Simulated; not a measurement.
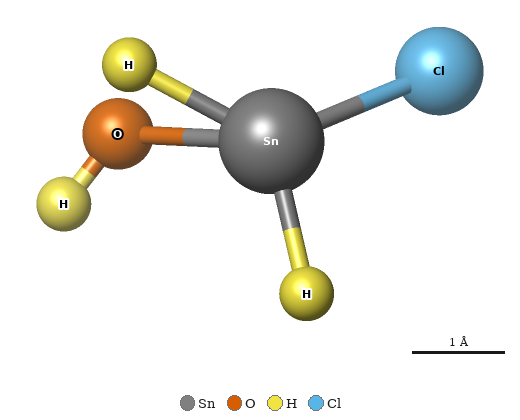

Figure 1. The input geometry (ball-and-stick view, seen at a tilt). Sticks mark near contacts. Bond lengths as drawn: Cl–Sn 2.38 Å, H–O 0.97 Å, H–Sn 1.74 to 1.77 Å and O–Sn 2.16 Å.

SnH$_{3}$ClO: molecular dynamics (part 1 of 4)

- system: SnH$_{3}$ClO
- method: RKS B3LYP-D4/def2-SVP

It belongs to a series of runs on one base structure; here: dynamics from the highest image of the converged band.

The input:
```yaml
crystal:
  periodic: [false, false, false]
  atoms:
    - { symbol: Sn, position_ang: [0.21409, -0.038205, -0.337506] }
    - { symbol: O, position_ang: [0.842292, 0.213558, 1.715013] }
    - { symbol: H, position_ang: [0.750723, -0.573314, 2.280725] }
    - { symbol: H, position_ang: [1.787858, -0.002922, 0.46431] }
    - { symbol: Cl, position_ang: [-1.017912, 1.94486, -0.814412] }
    - { symbol: H, position_ang: [-1.002952, -1.278577, -0.380729] }
basis:
  gaussian: { orbitals: def2-SVP }
hamiltonian:
  xc: b3lyp
  dispersion: d4
md:
  timestep: 0.5
  n_steps: 200
  ensemble: nve
  temperature: 300.0
  initial_velocities: maxwell_boltzmann
  seed: 6414
```

Hardware: 1 thread of AMD EPYC (Zen 3), 32 GiB of memory available, shared host.

Command:
```bash
dft run input.yaml --threads 1 --pin off --max-ram 2048MiB --backend cpu --events-out ev --progress --plain --runs-dir out
```

The program's output:
```
Engine: dft, x86_64-unknown-linux-gnu
Functional definition: B3LYP
  parameter a0 = 0.2
  parameter ax = 0.72
  parameter ac = 0.81
  exchange = (1 - a0 - ax)*slater_x + ax*b88_x + a0*exact_x
  correlation = (1 - ac)*vwn_rpa_c + ac*lyp_c
845 factors; integrals over basis functions are off by at most 4.0e-4 eV
mean field evaluation 1: about -20438.7816 eV, gradient 5.8e1 eV
mean field evaluation 2: about -20351.3515 eV, gradient 1.8e2 eV
mean field evaluation 4: about -20445.1785 eV, gradient 1.5e1 eV
mean field evaluation 8: about -20445.8004 eV, gradient 2.8e-1 eV
mean field evaluation 16: about -20445.8006 eV, gradient 6.7e-6 eV
mean field -20445.80063872 eV, -751.3693148114 hartree, gradient 6.9e-6 eV, S^2 0.000000; 0 other end points of the search recorded, 0 dependent functions left out
the calculation of the forces begins
reference -20445.80087024 eV, -751.3693233196 hartree; 25, 25 occupied and 48, 48 virtual orbitals, 845 factors
md step     0: t =     0.00 fs  T =   300.0 K  F+E_penalty+E_count = -20445.98262349 eV  E_kin = 0.155112 eV  conserved = -20445.82751150 eV  (28 SCF iters)
these checks for a lower state are left out or cut short: starts, cluster_reference, orbital_swaps, neighbouring_geometries, increment
845 factors; integrals over basis functions are off by at most 4.0e-4 eV
mean field -20445.79685220 eV, -751.3691756595 hartree, gradient 1.1e-5 eV, S^2 0.000000; 0 other end points of the search recorded, 0 dependent functions left out
the calculation of the forces begins
reference -20445.79708328 eV, -751.3691841516 hartree; 25, 25 occupied and 48, 48 virtual orbitals, 845 factors
md step     1: t =     0.50 fs  T =   292.9 K  F+E_penalty+E_count = -20445.97885304 eV  E_kin = 0.151416 eV  conserved = -20445.82743661 eV  (31 SCF iters, 3 dispersion substeps)
[... from here on the SCF iterations and repeated set-up lines of each step are left out, up to the last step ...]
md step     2: t =     1.00 fs  T =   276.9 K  F+E_penalty+E_count = -20445.97041673 eV  E_kin = 0.143161 eV  conserved = -20445.82725557 eV  (32 SCF iters, 3 dispersion substeps)
md step     3: t =     1.50 fs  T =   257.3 K  F+E_penalty+E_count = -20445.96006768 eV  E_kin = 0.133012 eV  conserved = -20445.82705527 eV  (32 SCF iters, 3 dispersion substeps)
md step     4: t =     2.00 fs  T =   239.6 K  F+E_penalty+E_count = -20445.95084456 eV  E_kin = 0.123902 eV  conserved = -20445.82694255 eV  (32 SCF iters, 3 dispersion substeps)
md step     5: t =     2.50 fs  T =   227.3 K  F+E_penalty+E_count = -20445.94447405 eV  E_kin = 0.117504 eV  conserved = -20445.82697026 eV  (32 SCF iters, 3 dispersion substeps)
md step     6: t =     3.00 fs  T =   219.5 K  F+E_penalty+E_count = -20445.94058220 eV  E_kin = 0.113484 eV  conserved = -20445.82709852 eV  (32 SCF iters, 3 dispersion substeps)
md step     7: t =     3.50 fs  T =   212.8 K  F+E_penalty+E_count = -20445.93727471 eV  E_kin = 0.110046 eV  conserved = -20445.82722892 eV  (32 SCF iters, 3 dispersion substeps)
md step     8: t =     4.00 fs  T =   203.7 K  F+E_penalty+E_count = -20445.93259598 eV  E_kin = 0.105318 eV  conserved = -20445.82727757 eV  (32 SCF iters, 3 dispersion substeps)
md step     9: t =     4.50 fs  T =   190.7 K  F+E_penalty+E_count = -20445.92580817 eV  E_kin = 0.098587 eV  conserved = -20445.82722076 eV  (32 SCF iters, 3 dispersion substeps)
md step    10: t =     5.00 fs  T =   175.4 K  F+E_penalty+E_count = -20445.91778321 eV  E_kin = 0.090691 eV  conserved = -20445.82709212 eV  (32 SCF iters, 3 dispersion substeps)
md step    11: t =     5.50 fs  T =   161.6 K  F+E_penalty+E_count = -20445.91051957 eV  E_kin = 0.083569 eV  conserved = -20445.82695065 eV  (25 SCF iters, 3 dispersion substeps)
md step    12: t =     6.00 fs  T =   153.5 K  F+E_penalty+E_count = -20445.90623799 eV  E_kin = 0.079387 eV  conserved = -20445.82685069 eV  (25 SCF iters, 3 dispersion substeps)
md step    13: t =     6.50 fs  T =   154.1 K  F+E_penalty+E_count = -20445.90651848 eV  E_kin = 0.079692 eV  conserved = -20445.82682669 eV  (25 SCF iters, 3 dispersion substeps)
md step    14: t =     7.00 fs  T =   164.1 K  F+E_penalty+E_count = -20445.91174682 eV  E_kin = 0.084860 eV  conserved = -20445.82688729 eV  (32 SCF iters, 3 dispersion substeps)
md step    15: t =     7.50 fs  T =   181.7 K  F+E_penalty+E_count = -20445.92097489 eV  E_kin = 0.093960 eV  conserved = -20445.82701535 eV  (32 SCF iters, 3 dispersion substeps)
md step    16: t =     8.00 fs  T =   203.2 K  F+E_penalty+E_count = -20445.93220937 eV  E_kin = 0.105041 eV  conserved = -20445.82716795 eV  (32 SCF iters, 3 dispersion substeps)
md step    17: t =     8.50 fs  T =   224.0 K  F+E_penalty+E_count = -20445.94310495 eV  E_kin = 0.115821 eV  conserved = -20445.82728427 eV  (32 SCF iters, 3 dispersion substeps)
md step    18: t =     9.00 fs  T =   241.1 K  F+E_penalty+E_count = -20445.95193611 eV  E_kin = 0.124634 eV  conserved = -20445.82730223 eV  (28 SCF iters, 3 dispersion substeps)
md step    19: t =     9.50 fs  T =   254.1 K  F+E_penalty+E_count = -20445.95855107 eV  E_kin = 0.131361 eV  conserved = -20445.82719041 eV  (32 SCF iters, 3 dispersion substeps)
md step    20: t =    10.00 fs  T =   266.6 K  F+E_penalty+E_count = -20445.96481540 eV  E_kin = 0.137836 eV  conserved = -20445.82697971 eV  (31 SCF iters, 3 dispersion substeps)
md step    21: t =    10.50 fs  T =   284.9 K  F+E_penalty+E_count = -20445.97409186 eV  E_kin = 0.147328 eV  conserved = -20445.82676405 eV  (31 SCF iters, 3 dispersion substeps)
md step    22: t =    11.00 fs  T =   315.5 K  F+E_penalty+E_count = -20445.98979208 eV  E_kin = 0.163143 eV  conserved = -20445.82664874 eV  (31 SCF iters, 3 dispersion substeps)
md step    23: t =    11.50 fs  T =   361.9 K  F+E_penalty+E_count = -20446.01379056 eV  E_kin = 0.187115 eV  conserved = -20445.82667601 eV  (31 SCF iters, 3 dispersion substeps)
md step    24: t =    12.00 fs  T =   423.6 K  F+E_penalty+E_count = -20446.04579511 eV  E_kin = 0.219001 eV  conserved = -20445.82679374 eV  (31 SCF iters, 3 dispersion substeps)
md step    25: t =    12.50 fs  T =   497.5 K  F+E_penalty+E_count = -20446.08412076 eV  E_kin = 0.257221 eV  conserved = -20445.82690020 eV  (31 SCF iters, 3 dispersion substeps)
md step    26: t =    13.00 fs  T =   580.8 K  F+E_penalty+E_count = -20446.12722474 eV  E_kin = 0.300306 eV  conserved = -20445.82691894 eV  (31 SCF iters, 3 dispersion substeps)
md step    27: t =    13.50 fs  T =   673.2 K  F+E_penalty+E_count = -20446.17489827 eV  E_kin = 0.348058 eV  conserved = -20445.82683991 eV  (31 SCF iters, 3 dispersion substeps)
md step    28: t =    14.00 fs  T =   777.0 K  F+E_penalty+E_count = -20446.22847088 eV  E_kin = 0.401762 eV  conserved = -20445.82670931 eV  (31 SCF iters, 3 dispersion substeps)
md step    29: t =    14.50 fs  T =   896.5 K  F+E_penalty+E_count = -20446.29013635 eV  E_kin = 0.463542 eV  conserved = -20445.82659444 eV  (31 SCF iters, 3 dispersion substeps)
md step    30: t =    15.00 fs  T =  1035.4 K  F+E_penalty+E_count = -20446.36191048 eV  E_kin = 0.535357 eV  conserved = -20445.82655395 eV  (31 SCF iters, 3 dispersion substeps)
md step    31: t =    15.50 fs  T =  1195.4 K  F+E_penalty+E_count = -20446.44469509 eV  E_kin = 0.618073 eV  conserved = -20445.82662179 eV  (31 SCF iters, 3 dispersion substeps)
md step    32: t =    16.00 fs  T =  1375.0 K  F+E_penalty+E_count = -20446.53771741 eV  E_kin = 0.710914 eV  conserved = -20445.82680317 eV  (30 SCF iters, 3 dispersion substeps)
md step    33: t =    16.50 fs  T =  1569.3 K  F+E_penalty+E_count = -20446.63843910 eV  E_kin = 0.811367 eV  conserved = -20445.82707225 eV  (30 SCF iters, 3 dispersion substeps)
md step    34: t =    17.00 fs  T =  1770.8 K  F+E_penalty+E_count = -20446.74295650 eV  E_kin = 0.915580 eV  conserved = -20445.82737666 eV  (30 SCF iters, 3 dispersion substeps)
md step    35: t =    17.50 fs  T =  1971.2 K  F+E_penalty+E_count = -20446.84683278 eV  E_kin = 1.019186 eV  conserved = -20445.82764721 eV  (30 SCF iters, 3 dispersion substeps)
md step    36: t =    18.00 fs  T =  2163.0 K  F+E_penalty+E_count = -20446.94618990 eV  E_kin = 1.118373 eV  conserved = -20445.82781735 eV  (30 SCF iters, 3 dispersion substeps)
md step    37: t =    18.50 fs  T =  2341.9 K  F+E_penalty+E_count = -20447.03871982 eV  E_kin = 1.210862 eV  conserved = -20445.82785750 eV  (28 SCF iters, 3 dispersion substeps)
md step    38: t =    19.00 fs  T =  2507.1 K  F+E_penalty+E_count = -20447.12407872 eV  E_kin = 1.296267 eV  conserved = -20445.82781189 eV  (31 SCF iters, 3 dispersion substeps)
md step    39: t =    19.50 fs  T =  2660.1 K  F+E_penalty+E_count = -20447.20318436 eV  E_kin = 1.375397 eV  conserved = -20445.82778695 eV  (30 SCF iters, 3 dispersion substeps)
md step    40: t =    20.00 fs  T =  2802.0 K  F+E_penalty+E_count = -20447.27664080 eV  E_kin = 1.448766 eV  conserved = -20445.82787497 eV  (30 SCF iters, 3 dispersion substeps)
md step    41: t =    20.50 fs  T =  2930.7 K  F+E_penalty+E_count = -20447.34337028 eV  E_kin = 1.515286 eV  conserved = -20445.82808394 eV  (30 SCF iters, 3 dispersion substeps)
md step    42: t =    21.00 fs  T =  3040.7 K  F+E_penalty+E_count = -20447.40049686 eV  E_kin = 1.572168 eV  conserved = -20445.82832864 eV  (30 SCF iters, 3 dispersion substeps)
md step    43: t =    21.50 fs  T =  3125.7 K  F+E_penalty+E_count = -20447.44461336 eV  E_kin = 1.616120 eV  conserved = -20445.82849307 eV  (30 SCF iters, 3 dispersion substeps)
md step    44: t =    22.00 fs  T =  3181.6 K  F+E_penalty+E_count = -20447.47350596 eV  E_kin = 1.644995 eV  conserved = -20445.82851113 eV  (30 SCF iters, 3 dispersion substeps)
md step    45: t =    22.50 fs  T =  3208.2 K  F+E_penalty+E_count = -20447.48717492 eV  E_kin = 1.658784 eV  conserved = -20445.82839124 eV  (30 SCF iters, 3 dispersion substeps)
md step    46: t =    23.00 fs  T =  3209.7 K  F+E_penalty+E_count = -20447.48773105 eV  E_kin = 1.659537 eV  conserved = -20445.82819378 eV  (30 SCF iters, 3 dispersion substeps)
md step    47: t =    23.50 fs  T =  3192.2 K  F+E_penalty+E_count = -20447.47847571 eV  E_kin = 1.650483 eV  conserved = -20445.82799288 eV  (30 SCF iters, 3 dispersion substeps)
md step    48: t =    24.00 fs  T =  3162.0 K  F+E_penalty+E_count = -20447.46273959 eV  E_kin = 1.634894 eV  conserved = -20445.82784596 eV  (30 SCF iters, 3 dispersion substeps)
md step    49: t =    24.50 fs  T =  3123.8 K  F+E_penalty+E_count = -20447.44294246 eV  E_kin = 1.615154 eV  conserved = -20445.82778798 eV  (30 SCF iters, 3 dispersion substeps)
md step    50: t =    25.00 fs  T =  3079.5 K  F+E_penalty+E_count = -20447.42006187 eV  E_kin = 1.592243 eV  conserved = -20445.82781928 eV  (30 SCF iters, 3 dispersion substeps)
md step    51: t =    25.50 fs  T =  3028.2 K  F+E_penalty+E_count = -20447.39363318 eV  E_kin = 1.565726 eV  conserved = -20445.82790719 eV  (30 SCF iters, 3 dispersion substeps)
md step    52: t =    26.00 fs  T =  2967.5 K  F+E_penalty+E_count = -20447.36228362 eV  E_kin = 1.534291 eV  conserved = -20445.82799300 eV  (30 SCF iters, 3 dispersion substeps)
md step    53: t =    26.50 fs  T =  2894.7 K  F+E_penalty+E_count = -20447.32469350 eV  E_kin = 1.496690 eV  conserved = -20445.82800364 eV  (30 SCF iters, 3 dispersion substeps)
md step    54: t =    27.00 fs  T =  2810.0 K  F+E_penalty+E_count = -20447.28074205 eV  E_kin = 1.452857 eV  conserved = -20445.82788457 eV  (30 SCF iters, 3 dispersion substeps)
md step    55: t =    27.50 fs  T =  2716.7 K  F+E_penalty+E_count = -20447.23230547 eV  E_kin = 1.404658 eV  conserved = -20445.82764748 eV  (30 SCF iters, 3 dispersion substeps)
md step    56: t =    28.00 fs  T =  2621.9 K  F+E_penalty+E_count = -20447.18302301 eV  E_kin = 1.355635 eV  conserved = -20445.82738789 eV  (27 SCF iters, 3 dispersion substeps)
md step    57: t =    28.50 fs  T =  2532.9 K  F+E_penalty+E_count = -20447.13682342 eV  E_kin = 1.309588 eV  conserved = -20445.82723510 eV  (30 SCF iters, 3 dispersion substeps)
md step    58: t =    29.00 fs  T =  2453.8 K  F+E_penalty+E_count = -20447.09597497 eV  E_kin = 1.268715 eV  conserved = -20445.82725993 eV  (30 SCF iters, 3 dispersion substeps)
md step    59: t =    29.50 fs  T =  2384.0 K  F+E_penalty+E_count = -20447.06003337 eV  E_kin = 1.232617 eV  conserved = -20445.82741609 eV  (30 SCF iters, 3 dispersion substeps)
md step    60: t =    30.00 fs  T =  2318.9 K  F+E_penalty+E_count = -20447.02653041 eV  E_kin = 1.198952 eV  conserved = -20445.82757815 eV  (30 SCF iters, 3 dispersion substeps)
md step    61: t =    30.50 fs  T =  2253.6 K  F+E_penalty+E_count = -20446.99285445 eV  E_kin = 1.165217 eV  conserved = -20445.82763733 eV  (30 SCF iters, 3 dispersion substeps)
md step    62: t =    31.00 fs  T =  2186.2 K  F+E_penalty+E_count = -20446.95792385 eV  E_kin = 1.130359 eV  conserved = -20445.82756516 eV  (30 SCF iters, 3 dispersion substeps)
md step    63: t =    31.50 fs  T =  2118.3 K  F+E_penalty+E_count = -20446.92267651 eV  E_kin = 1.095267 eV  conserved = -20445.82740973 eV  (30 SCF iters, 3 dispersion substeps)
md step    64: t =    32.00 fs  T =  2054.3 K  F+E_penalty+E_count = -20446.88938880 eV  E_kin = 1.062138 eV  conserved = -20445.82725079 eV  (30 SCF iters, 3 dispersion substeps)
md step    65: t =    32.50 fs  T =  1998.5 K  F+E_penalty+E_count = -20446.86045487 eV  E_kin = 1.033297 eV  conserved = -20445.82715818 eV  (30 SCF iters, 3 dispersion substeps)
md step    66: t =    33.00 fs  T =  1953.6 K  F+E_penalty+E_count = -20446.83725761 eV  E_kin = 1.010083 eV  conserved = -20445.82717485 eV  (30 SCF iters, 3 dispersion substeps)
md step    67: t =    33.50 fs  T =  1918.9 K  F+E_penalty+E_count = -20446.81947173 eV  E_kin = 0.992163 eV  conserved = -20445.82730846 eV  (30 SCF iters, 3 dispersion substeps)
md step    68: t =    34.00 fs  T =  1890.4 K  F+E_penalty+E_count = -20446.80493882 eV  E_kin = 0.977410 eV  conserved = -20445.82752901 eV  (30 SCF iters, 3 dispersion substeps)
md step    69: t =    34.50 fs  T =  1861.3 K  F+E_penalty+E_count = -20446.79015282 eV  E_kin = 0.962380 eV  conserved = -20445.82777246 eV  (30 SCF iters, 3 dispersion substeps)
md step    70: t =    35.00 fs  T =  1824.5 K  F+E_penalty+E_count = -20446.77128973 eV  E_kin = 0.943335 eV  conserved = -20445.82795459 eV  (30 SCF iters, 3 dispersion substeps)
md step    71: t =    35.50 fs  T =  1774.6 K  F+E_penalty+E_count = -20446.74552580 eV  E_kin = 0.917522 eV  conserved = -20445.82800357 eV  (30 SCF iters, 3 dispersion substeps)
md step    72: t =    36.00 fs  T =  1710.1 K  F+E_penalty+E_count = -20446.71211558 eV  E_kin = 0.884208 eV  conserved = -20445.82790781 eV  (30 SCF iters, 3 dispersion substeps)
md step    73: t =    36.50 fs  T =  1633.9 K  F+E_penalty+E_count = -20446.67253971 eV  E_kin = 0.844801 eV  conserved = -20445.82773846 eV  (30 SCF iters, 3 dispersion substeps)
md step    74: t =    37.00 fs  T =  1550.7 K  F+E_penalty+E_count = -20446.62940377 eV  E_kin = 0.801789 eV  conserved = -20445.82761428 eV  (25 SCF iters, 3 dispersion substeps)
md step    75: t =    37.50 fs  T =  1464.2 K  F+E_penalty+E_count = -20446.58467713 eV  E_kin = 0.757068 eV  conserved = -20445.82760863 eV  (30 SCF iters, 3 dispersion substeps)
md step    76: t =    38.00 fs  T =  1375.0 K  F+E_penalty+E_count = -20446.53862585 eV  E_kin = 0.710943 eV  conserved = -20445.82768250 eV  (30 SCF iters, 3 dispersion substeps)
md step    77: t =    38.50 fs  T =  1281.7 K  F+E_penalty+E_count = -20446.49038451 eV  E_kin = 0.662668 eV  conserved = -20445.82771688 eV  (30 SCF iters, 3 dispersion substeps)
md step    78: t =    39.00 fs  T =  1183.8 K  F+E_penalty+E_count = -20446.43970527 eV  E_kin = 0.612094 eV  conserved = -20445.82761117 eV  (30 SCF iters, 3 dispersion substeps)
md step    79: t =    39.50 fs  T =  1085.2 K  F+E_penalty+E_count = -20446.38845590 eV  E_kin = 0.561101 eV  conserved = -20445.82735513 eV  (30 SCF iters, 3 dispersion substeps)
md step    80: t =    40.00 fs  T =   993.7 K  F+E_penalty+E_count = -20446.34079146 eV  E_kin = 0.513767 eV  conserved = -20445.82702454 eV  (30 SCF iters, 3 dispersion substeps)
md step    81: t =    40.50 fs  T =   919.2 K  F+E_penalty+E_count = -20446.30200606 eV  E_kin = 0.475274 eV  conserved = -20445.82673245 eV  (30 SCF iters, 3 dispersion substeps)
md step    82: t =    41.00 fs  T =   870.8 K  F+E_penalty+E_count = -20446.27679772 eV  E_kin = 0.450225 eV  conserved = -20445.82657307 eV  (30 SCF iters, 3 dispersion substeps)
md step    83: t =    41.50 fs  T =   853.3 K  F+E_penalty+E_count = -20446.26776924 eV  E_kin = 0.441175 eV  conserved = -20445.82659438 eV  (30 SCF iters, 3 dispersion substeps)
md step    84: t =    42.00 fs  T =   866.2 K  F+E_penalty+E_count = -20446.27464567 eV  E_kin = 0.447856 eV  conserved = -20445.82678998 eV  (30 SCF iters, 3 dispersion substeps)
md step    85: t =    42.50 fs  T =   903.7 K  F+E_penalty+E_count = -20446.29434605 eV  E_kin = 0.467239 eV  conserved = -20445.82710697 eV  (30 SCF iters, 3 dispersion substeps)
md step    86: t =    43.00 fs  T =   956.1 K  F+E_penalty+E_count = -20446.32180298 eV  E_kin = 0.494341 eV  conserved = -20445.82746167 eV  (30 SCF iters, 3 dispersion substeps)
md step    87: t =    43.50 fs  T =  1012.6 K  F+E_penalty+E_count = -20446.35129796 eV  E_kin = 0.523542 eV  conserved = -20445.82775645 eV  (30 SCF iters, 3 dispersion substeps)
md step    88: t =    44.00 fs  T =  1063.9 K  F+E_penalty+E_count = -20446.37800678 eV  E_kin = 0.550099 eV  conserved = -20445.82790766 eV  (30 SCF iters, 3 dispersion substeps)
md step    89: t =    44.50 fs  T =  1105.2 K  F+E_penalty+E_count = -20446.39931585 eV  E_kin = 0.571436 eV  conserved = -20445.82788023 eV  (30 SCF iters, 3 dispersion substeps)
md step    90: t =    45.00 fs  T =  1136.6 K  F+E_penalty+E_count = -20446.41536995 eV  E_kin = 0.587654 eV  conserved = -20445.82771556 eV  (30 SCF iters, 3 dispersion substeps)
md step    91: t =    45.50 fs  T =  1162.2 K  F+E_penalty+E_count = -20446.42844321 eV  E_kin = 0.600920 eV  conserved = -20445.82752331 eV  (26 SCF iters, 3 dispersion substeps)
md step    92: t =    46.00 fs  T =  1187.3 K  F+E_penalty+E_count = -20446.44129592 eV  E_kin = 0.613877 eV  conserved = -20445.82741920 eV  (30 SCF iters, 3 dispersion substeps)
md step    93: t =    46.50 fs  T =  1214.6 K  F+E_penalty+E_count = -20446.45544777 eV  E_kin = 0.628001 eV  conserved = -20445.82744683 eV  (30 SCF iters, 3 dispersion substeps)
md step    94: t =    47.00 fs  T =  1243.5 K  F+E_penalty+E_count = -20446.47050964 eV  E_kin = 0.642958 eV  conserved = -20445.82755198 eV  (30 SCF iters, 3 dispersion substeps)
md step    95: t =    47.50 fs  T =  1271.3 K  F+E_penalty+E_count = -20446.48495257 eV  E_kin = 0.657319 eV  conserved = -20445.82763366 eV  (30 SCF iters, 3 dispersion substeps)
md step    96: t =    48.00 fs  T =  1295.8 K  F+E_penalty+E_count = -20446.49759498 eV  E_kin = 0.669977 eV  conserved = -20445.82761837 eV  (30 SCF iters, 3 dispersion substeps)
md step    97: t =    48.50 fs  T =  1317.5 K  F+E_penalty+E_count = -20446.50871451 eV  E_kin = 0.681216 eV  conserved = -20445.82749813 eV  (30 SCF iters, 3 dispersion substeps)
md step    98: t =    49.00 fs  T =  1340.1 K  F+E_penalty+E_count = -20446.52020234 eV  E_kin = 0.692886 eV  conserved = -20445.82731684 eV  (30 SCF iters, 3 dispersion substeps)
md step    99: t =    49.50 fs  T =  1368.9 K  F+E_penalty+E_count = -20446.53490986 eV  E_kin = 0.707773 eV  conserved = -20445.82713733 eV  (30 SCF iters, 3 dispersion substeps)
```

Cost: the B3LYP-D4/def2-SVP dynamics run behind this (6 atoms in its input) took 12 min of wall time on one thread of AMD EPYC 7R43 (Zen 3). The machine was shared, so the time is rough. The program was a development build.
